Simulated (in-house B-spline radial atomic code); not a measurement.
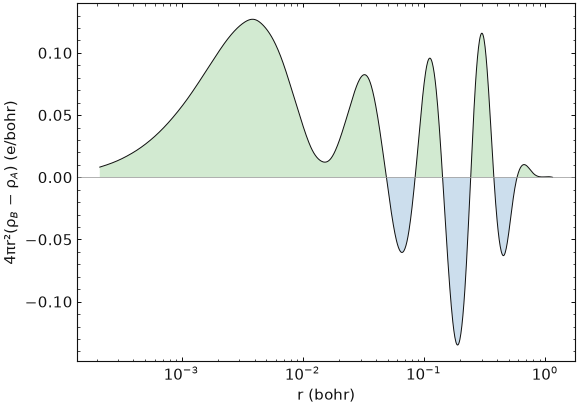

Am³⁹⁺ (Z = 95, 56 electrons) in [Kr] 4d10 4f10 (open shells shared over both j by 2j + 1) was computed by two methods: AM05; PBE. Both runs are Dirac and spherical. Computed with an in-house B-spline radial code.

The plot shows the radial density of run B less that of run A; on the logarithmic r axis, areas aren't charges.

A is AM05 and B is PBE.

> How do the two densities differ?

B holds 0.018 electrons more than A where the difference is positive (most at r = 0.0038 bohr) and as many fewer where it is negative (most at r = 0.19 bohr), out of 56 electrons.

Of two timed runs behind this, the shorter took 1.7 s of wall time and the longer 2.4 s, on one thread (processor not recorded).
